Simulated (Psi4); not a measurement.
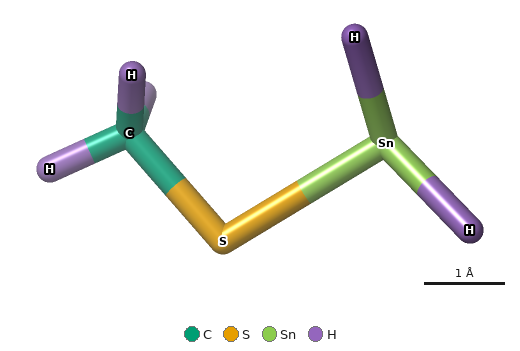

**Figure 1.** The structure as given in the input (stick view, seen at a tilt). Sticks mark near contacts.

Run report: CH₅SSn, single-point calculation

System: CH₅SSn, multiplicity 2.
Method: PBE/def2-TZVPP, UKS, core potentials def2 (Psi4 1.11).

The geometry comes from this level: PBE0-D4/def2-TZVP.

**Input file (calc.inp)**
```
memory 1600 mb

molecule system {
  0 2
  C     -0.678900     1.155500    -0.442600
  S     -0.981300    -0.130400     0.801600
  Sn     0.670700    -1.758700     0.179000
  H     -0.974000     0.820200    -1.436400
  H      0.366100     1.464800    -0.450200
  H     -1.296800     2.009800    -0.165400
  H      2.127300    -0.872500    -0.120900
  H      0.859000    -2.745600     1.579100
  symmetry c1
}

set basis def2-TZVPP
set reference uks
set scf_type df
set guess sad

e_tot = energy('pbe')
print_variables()
```

Launched with:
```bash
psi4 -n 1 calc.inp calc.out
```

**Log**
```
Psi4 1.11 release

   => Loading Basis Set <=

    Name: DEF2-TZVPP
    Role: ORBITAL
    Keyword: BASIS

    !!!  WARNING: ECP capability is in beta. Please check occupations closely.  !!!

         ---------------------------------------------------------
                                   SCF
                              UKS Reference
                        1 Threads,   1525 MiB Core
         ---------------------------------------------------------

  ==> Geometry <==

    Molecular point group: c1
    Full point group: C1

    Geometry (in Angstrom), charge = 0, multiplicity = 2:

       Center              X                  Y                   Z               Mass
    ------------   -----------------  -----------------  -----------------  -----------------
         C           -0.927473986732     2.342458330738    -0.686403394740    12.000000000000
         S           -1.229873986732     1.056558330738     0.557796605260    31.972071174400
         SN           0.422126013268    -0.571741669262    -0.064803394740   119.902201630000
         H           -1.222573986732     2.007158330738    -1.680203394740     1.007825032230
         H            0.117526013268     2.651758330738    -0.694003394740     1.007825032230
         H           -1.545373986732     3.196758330738    -0.409203394740     1.007825032230
         H            1.878726013268     0.314458330738    -0.364703394740     1.007825032230
         H            0.610426013268    -1.558641669262     1.335296605260     1.007825032230

  Running in c1 symmetry.

  Rotational constants: A =      0.45761  B =      0.07008  C =      0.06222 [cm^-1]
  Rotational constants: A =  13718.83526  B =   2100.91566  C =   1865.22466 [MHz]
  Nuclear repulsion =  177.831249879450866

  Charge       = 0
  Multiplicity = 2
  Electrons    = 49
  Nalpha       = 25
  Nbeta        = 24

  ==> Algorithm <==

  SCF Algorithm Type is DF.
  DIIS enabled.
  MOM disabled.
  Fractional occupation disabled.
  Guess Type is SAD.
  Energy threshold   = 1.00e-06
  Density threshold  = 1.00e-06
  Integral threshold = 1.00e-12

  ==> Primary Basis <==

  Basis Set: DEF2-TZVPP
    Blend: DEF2-TZVPP
    Number of shells: 71
    Number of basis functions: 193
    Number of Cartesian functions: 218
    Spherical Harmonics?: true
    Max angular momentum: 3

  Core potential: DEF2-TZVPP
    Number of shells: 4
    Number of ECP primitives: 18
    Number of ECP core electrons: 28
    Max angular momentum: 3

  ==> DFT Potential <==

   => LibXC <=

    Version 7.1.2

   => Composite Functional: PBE <=

    PBE GGA Exchange-Correlation Functional

    Deriv               =              1
    GGA                 =           TRUE
    Meta                =          FALSE

    Exchange Hybrid     =          FALSE
    MP2 Hybrid          =          FALSE

   => Exchange Functionals <=

    1.0000     XC_GGA_X_PBE

   => Correlation Functionals <=

    1.0000     XC_GGA_C_PBE

   => LibXC Density Thresholds  <==

    XC_GGA_C_PBE:  1.00E-12
    XC_GGA_X_PBE:  1.00E-15

   => Molecular Quadrature <=

    Radial Scheme          =       TREUTLER
    Pruning Scheme         =           NONE
    Nuclear Scheme         =       TREUTLER

    Blocking Scheme        =         OCTREE
    BS radius alpha        =              1
    Pruning alpha          =              1
    Radial Points          =             75
    Spherical Points       =            302
    Total Points           =         173701
    Total Blocks           =           1345
    Max Points             =            256
    Max Functions          =            187
    Weights Tolerance      =       1.00E-15

   => Loading Basis Set <=

    Name: (DEF2-TZVPP AUX)
    Role: JKFIT
    Keyword: DF_BASIS_SCF

  ==> Integral Setup <==

  DFHelper Memory: AOs need 0.145 GiB; user supplied 0.442 GiB.
  SCF_SUBTYPE=INCORE selected. In-core MEM_DF algorithm will be used.
  Using in-core AOs.

  ==> MemDFJK: Density-Fitted J/K Matrices <==

    J tasked:                   Yes
    K tasked:                    No
    wK tasked:                   No
    Memory [MiB]:               452
    Algorithm:                 Core
    Schwarz Cutoff:           1E-12
    Mask sparsity (%):       5.5303
    Fitting Condition:        1E-10

   => Auxiliary Basis Set <=

  Basis Set: (DEF2-TZVPP AUX)
    Blend: DEF2-UNIVERSAL-JKFIT
    Number of shells: 139
    Number of basis functions: 511
    Number of Cartesian functions: 653
    Spherical Harmonics?: true
    Max angular momentum: 5

  Cached 100.0% of DFT collocation blocks in 0.676 [GiB].

  Minimum eigenvalue in the overlap matrix is 5.2717885160E-04.
  Reciprocal condition number of the overlap matrix is 7.2728532565E-05.
    Using symmetric orthogonalization.

  ==> Pre-Iterations <==

  SCF Guess: Superposition of Atomic Densities via on-the-fly atomic UHF (no occupation information).

 WARNING: Atomic UHF is not converging! Try casting from a smaller basis or call Rob at CCMST.
   -------------------------
    Irrep   Nso     Nmo
   -------------------------
     A        193     193
   -------------------------
    Total     193     193
   -------------------------

  ==> Iterations <==

                           Total Energy        Delta E     RMS |[F,P]|

   @DF-UKS iter SAD:  -652.06287474104374   -6.52063e+02   0.00000e+00
   @DF-UKS iter   1:  -652.83008579982197   -7.67211e-01   5.50477e-03 ADIIS/DIIS
   @DF-UKS iter   2:  -652.21165486285588    6.18431e-01   7.91646e-03 ADIIS/DIIS
   @DF-UKS iter   3:  -653.35272320720389   -1.14107e+00   1.17723e-03 ADIIS/DIIS
   @DF-UKS iter   4:  -653.36375459570479   -1.10314e-02   7.65682e-04 ADIIS/DIIS
   @DF-UKS iter   5:  -653.37499430145147   -1.12397e-02   3.04385e-04 ADIIS/DIIS
   @DF-UKS iter   6:  -653.37743848143020   -2.44418e-03   9.84560e-05 DIIS
   @DF-UKS iter   7:  -653.37761316036608   -1.74679e-04   2.86894e-05 DIIS
   @DF-UKS iter   8:  -653.37762561977672   -1.24594e-05   1.26284e-05 DIIS
   @DF-UKS iter   9:  -653.37762956042320   -3.94065e-06   3.09063e-06 DIIS
   @DF-UKS iter  10:  -653.37762979154149   -2.31118e-07   6.73821e-07 DIIS
  Energy and wave function converged.

  ==> Post-Iterations <==

   Electrons on quadrature grid:
      Nalpha   =   25.0000146649 ; deviation = 1.466e-05
      Nbeta    =   24.0000140281 ; deviation = 1.403e-05
      Ntotal   =   49.0000286931 ; deviation = 2.869e-05

   @Spin Contamination Metric:   2.007178391E-03
   @S^2 Expected:                7.500000000E-01
   @S^2 Observed:                7.520071784E-01
   @S   Expected:                5.000000000E-01
   @S   Observed:                5.000000000E-01

    Orbital Energies [Eh]
    ---------------------

    Alpha Occupied:

       1A    -88.044474     2A     -9.915252     3A     -7.670214
       4A     -5.691275     5A     -5.688210     6A     -5.683577
       7A     -4.892908     8A     -3.275079     9A     -3.272715
      10A     -3.270869    11A     -0.940214    12A     -0.937403
      13A     -0.937167    14A     -0.935054    15A     -0.933749
      16A     -0.709899    17A     -0.576139    18A     -0.453728
      19A     -0.391350    20A     -0.389190    21A     -0.339452
      22A     -0.292688    23A     -0.266739    24A     -0.227773
      25A     -0.177457

    Alpha Virtual:

      26A     -0.042699    27A     -0.019214    28A     -0.006135
      29A      0.023901    30A      0.051059    31A      0.059735
      32A      0.068347    33A      0.080819    34A      0.086869
      35A      0.091240    36A      0.128654    37A      0.143898
      38A      0.163846    39A      0.170640    40A      0.191229
      41A      0.198579    42A      0.241058    43A      0.250572
      44A      0.261958    45A      0.274800    46A      0.315391
      47A      0.331339    48A      0.334383    49A      0.355485
      50A      0.361316    51A      0.382476    52A      0.398025
      53A      0.413172    54A      0.421492    55A      0.428602
      56A      0.459956    57A      0.501321    58A      0.518466
      59A      0.575614    60A      0.588012    61A      0.616716
      62A      0.638775    63A      0.656716    64A      0.683054
      65A      0.687505    66A      0.735941    67A      0.773403
      68A      0.782935    69A      0.837013    70A      0.855227
      71A      0.869611    72A      0.885548    73A      0.896941
      74A      0.907244    75A      0.943199    76A      0.948677
      77A      0.958869    78A      0.978722    79A      0.987363
      80A      1.014990    81A      1.032356    82A      1.048164
      83A      1.073134    84A      1.084123    85A      1.112416
      86A      1.136304    87A      1.146168    88A      1.205691
      89A      1.298422    90A      1.315841    91A      1.367304
      92A      1.374483    93A      1.415646    94A      1.440425
      95A      1.480359    96A      1.483923    97A      1.490813
      98A      1.521777    99A      1.535226   100A      1.567983
     101A      1.608792   102A      1.659177   103A      1.719863
     104A      1.752558   105A      1.756870   106A      1.779692
     107A      1.814449   108A      1.842116   109A      2.016178
     110A      2.144331   111A      2.164136   112A      2.195287
     113A      2.240587   114A      2.257354   115A      2.281341
     116A      2.310373   117A      2.351229   118A      2.364874
     119A      2.400204   120A      2.438428   121A      2.465892
     122A      2.471189   123A      2.525780   124A      2.621377
     125A      2.632166   126A      2.710737   127A      2.824237
     128A      2.843101   129A      2.905434   130A      2.922830
     131A      2.983474   132A      3.016953   133A      3.113682
     134A      3.152506   135A      3.164600   136A      3.199791
     137A      3.215917   138A      3.227285   139A      3.248675
     140A      3.303460   141A      3.326006   142A      3.352379
     143A      3.357356   144A      3.380958   145A      3.389035
     146A      3.430175   147A      3.475193   148A      3.516415
     149A      3.572684   150A      3.643542   151A      3.722537
     152A      3.723443   153A      3.730784   154A      3.747443
     155A      3.763827   156A      3.790889   157A      3.832648
     158A      3.870159   159A      3.907688   160A      3.914695
     161A      3.996082   162A      4.052320   163A      4.060551
     164A      4.157369   165A      4.378340   166A      4.446506
     167A      4.455636   168A      4.466027   169A      4.489892
     170A      4.961961   171A      4.967654   172A      5.016026
     173A      5.021783   174A      5.076970   175A      5.212839
     176A      5.221014   177A      5.456327   178A      5.481235
     179A      6.634221   180A      6.640943   181A      6.645821
     182A      6.718858   183A      6.906574   184A      8.730797
     185A      8.934912   186A      9.114984   187A     18.925510
     188A     23.059671   189A     36.170867   190A     36.751233
     191A     36.890233   192A     36.994251   193A    113.487573

    Beta Occupied:

       1A    -88.043349     2A     -9.915341     3A     -7.669165
       4A     -5.690419     5A     -5.686513     6A     -5.681723
       7A     -4.891789     8A     -3.273276     9A     -3.271330
      10A     -3.270319    11A     -0.937604    12A     -0.935161
      13A     -0.933168    14A     -0.932169    15A     -0.931065
      16A     -0.707152    17A     -0.572666    18A     -0.443506
      19A     -0.389930    20A     -0.387571    21A     -0.336370
      22A     -0.282878    23A     -0.258880    24A     -0.217932

    Beta Virtual:

      25A     -0.145286    26A     -0.033190    27A     -0.013923
      28A      0.002946    29A      0.036285    30A      0.054861
      31A      0.063856    32A      0.072506    33A      0.091695
      34A      0.092230    35A      0.101563    36A      0.137983
      37A      0.155500    38A      0.170703    39A      0.179654
      40A      0.195903    41A      0.204316    42A      0.246678
      43A      0.258490    44A      0.267126    45A      0.284657
      46A      0.324793    47A      0.337146    48A      0.339720
      49A      0.364574    50A      0.366181    51A      0.390086
      52A      0.404771    53A      0.419171    54A      0.429177
      55A      0.432944    56A      0.467171    57A      0.505723
      58A      0.532655    59A      0.582280    60A      0.601297
      61A      0.631010    62A      0.649573    63A      0.660422
      64A      0.692443    65A      0.695291    66A      0.745181
      67A      0.785930    68A      0.792122    69A      0.841134
      70A      0.862567    71A      0.877883    72A      0.893653
      73A      0.901135    74A      0.913657    75A      0.948798
      76A      0.961409    77A      0.969927    78A      0.993113
      79A      1.000540    80A      1.032558    81A      1.046572
      82A      1.057820    83A      1.082171    84A      1.091696
      85A      1.120684    86A      1.142997    87A      1.155747
      88A      1.209426    89A      1.300617    90A      1.317639
      91A      1.368486    92A      1.376232    93A      1.426454
      94A      1.444280    95A      1.483128    96A      1.491402
      97A      1.497247    98A      1.528124    99A      1.541781
     100A      1.573736   101A      1.610509   102A      1.662048
     103A      1.723987   104A      1.758598   105A      1.766783
     106A      1.784916   107A      1.821935   108A      1.847501
     109A      2.018429   110A      2.152140   111A      2.167807
     112A      2.200417   113A      2.248328   114A      2.266754
     115A      2.289553   116A      2.316948   117A      2.358404
     118A      2.371254   119A      2.409503   120A      2.440503
     121A      2.468177   122A      2.472721   123A      2.536201
     124A      2.624299   125A      2.643796   126A      2.711016
     127A      2.824746   128A      2.843957   129A      2.906559
     130A      2.923656   131A      2.983763   132A      3.017615
     133A      3.126449   134A      3.166588   135A      3.178003
     136A      3.205902   137A      3.218864   138A      3.235881
     139A      3.256030   140A      3.314177   141A      3.333142
     142A      3.354794   143A      3.365511   144A      3.387859
     145A      3.399958   146A      3.435081   147A      3.476323
     148A      3.518006   149A      3.573317   150A      3.657326
     151A      3.725520   152A      3.733746   153A      3.739235
     154A      3.748783   155A      3.781040   156A      3.801406
     157A      3.846612   158A      3.882279   159A      3.910648
     160A      3.916730   161A      3.997115   162A      4.053206
     163A      4.061405   164A      4.157947   165A      4.392813
     166A      4.450583   167A      4.457156   168A      4.476177
     169A      4.490414   170A      4.962515   171A      4.968084
     172A      5.016310   173A      5.022091   174A      5.077534
     175A      5.213424   176A      5.221655   177A      5.456768
     178A      5.481625   179A      6.637337   180A      6.644443
     181A      6.648501   182A      6.720217   183A      6.907915
     184A      8.736187   185A      8.937868   186A      9.117073
     187A     18.927720   188A     23.059614   189A     36.171772
     190A     36.755402   191A     36.891969   192A     36.994852
     193A    113.488053

    Final Occupation by Irrep:
              A
    DOCC [    24 ]
    SOCC [     1 ]
    NA   [    25 ]
    NB   [    24 ]

  @DF-UKS Final Energy:  -653.37762979154149

   => Energetics <=

    Nuclear Repulsion Energy =            177.8312498794508656
    One-Electron Energy =               -1335.0703879278835302
    Two-Electron Energy =                 554.6245778730501570
    DFT Exchange-Correlation Energy =     -50.7630696161588659
    Empirical Dispersion Energy =           0.0000000000000000
    VV10 Nonlocal Energy =                  0.0000000000000000
    Total Energy =                       -653.3776297915414943

  UHF NO Occupations:
  HONO-2 :   23  A 1.9998725
  HONO-1 :   24  A 1.9994085
  HONO-0 :   25  A 1.0000000
  LUNO+0 :   26  A 0.0005915
  LUNO+1 :   27  A 0.0001275
  LUNO+2 :   28  A 0.0001167
  LUNO+3 :   29  A 0.0000711

Computation Completed

Properties will be evaluated at   0.000000,   0.000000,   0.000000 [a0]

Properties computed using the SCF density matrix

 Multipole Moments:

 ------------------------------------------------------------------------------------
     Multipole            Electronic (a.u.)      Nuclear  (a.u.)        Total (a.u.)
 ------------------------------------------------------------------------------------

 L = 1.  Multiply by 2.5417464519 to convert [e a0] to [Debye]
 Dipole X            :         30.6003463          -30.4573308            0.1430155
 Dipole Y            :        -46.9722797           47.2296571            0.2573774
 Dipole Z            :         -3.4532038            2.9627762           -0.4904276
 Magnitude           :                                                    0.5720278

 ------------------------------------------------------------------------------------

	total time  =         11 seconds =       0.18 minutes

  Variable Map:
  ----------------------------------------------------------------------------
  "CURRENT ENERGY"              =>    -653.377629791541
  "CURRENT REFERENCE ENERGY"    =>    -653.377629791541
  "DD SOLVATION ENERGY"         =>       0.000000000000
  "DFT FUNCTIONAL TOTAL ENERGY" =>    -653.377629791541
  "DFT TOTAL ENERGY"            =>    -653.377629791541
  "DFT VV10 ENERGY"             =>       0.000000000000
  "DFT XC ENERGY"               =>     -50.763069616159
  "GRID ELECTRONS ALPHA"        =>      25.000014664911
  "GRID ELECTRONS BETA"         =>      24.000014028144
  "GRID ELECTRONS TOTAL"        =>      49.000028693055
  "NUCLEAR REPULSION ENERGY"    =>     177.831249879451
  "ONE-ELECTRON ENERGY"         =>   -1335.070387927884
  "PCM POLARIZATION ENERGY"     =>       0.000000000000
  "PE ENERGY"                   =>       0.000000000000
  "SCF ITERATION ENERGY"        =>    -653.377629791541
  "SCF ITERATIONS"              =>      10.000000000000
  "SCF TOTAL ENERGY"            =>    -653.377629791541
  "TWO-ELECTRON ENERGY"         =>     554.624577873050
  "XC GRID RADIAL POINTS"       =>      75.000000000000
  "XC GRID SPHERICAL POINTS"    =>     302.000000000000
  "XC GRID TOTAL POINTS"        =>  173701.000000000000

  Array Variable Map:
  ----------------------------------------------------------------------------
  "CURRENT DIPOLE"              =>       0.143015483894 ... -0.490427597583 1 by 3
  "SCF DIPOLE"                  =>       0.143015483894 ... -0.490427597583 1 by 3
  "SCF TOTAL ENERGIES"          =>    -652.062874741044 ... -653.377629791541 1 by 11

    Psi4 run time: 0:00:11.89
```

**Key numbers**

```tsv
quantity	value
outcome	converged
total energy	−653.377630 hartree
basis functions	193
⟨S²⟩	0.752
dipole moment	1.45 D
hardware	1 thread of AMD EPYC (Zen 5), 16 GiB of memory available, shared host
wall time	13 s
peak memory	1.1 GiB
```
